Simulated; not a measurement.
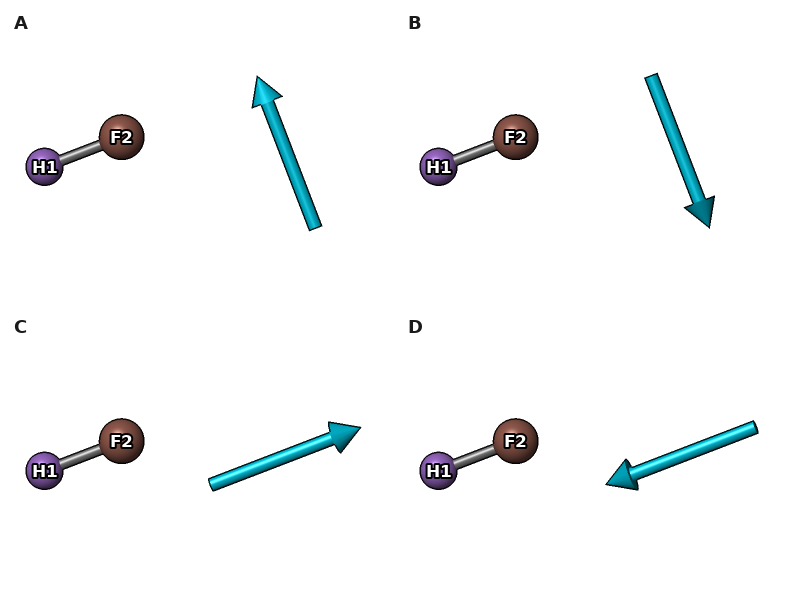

The same molecule four times, each with an arrow. The computed structure is the end point of a PBE0-D4/def2-TZVP optimisation. No frequency run is at hand to confirm it as a minimum. Method: RKS PBE0-D4/def2-TZVP.

### Which arrow points along the dipole moment, from the negative to the positive end?

D. The dipole moment is 1.93 D; it points from the side of F2 to the side of H1 (the outermost atoms at the two ends).

Cost: the PBE0-D4/def2-TZVP relaxation behind this (2 atoms in its input) took 0.5 s on 8 threads of Intel Xeon at 2.6 GHz. The host was shared, so the time is rough. The program was a development build.
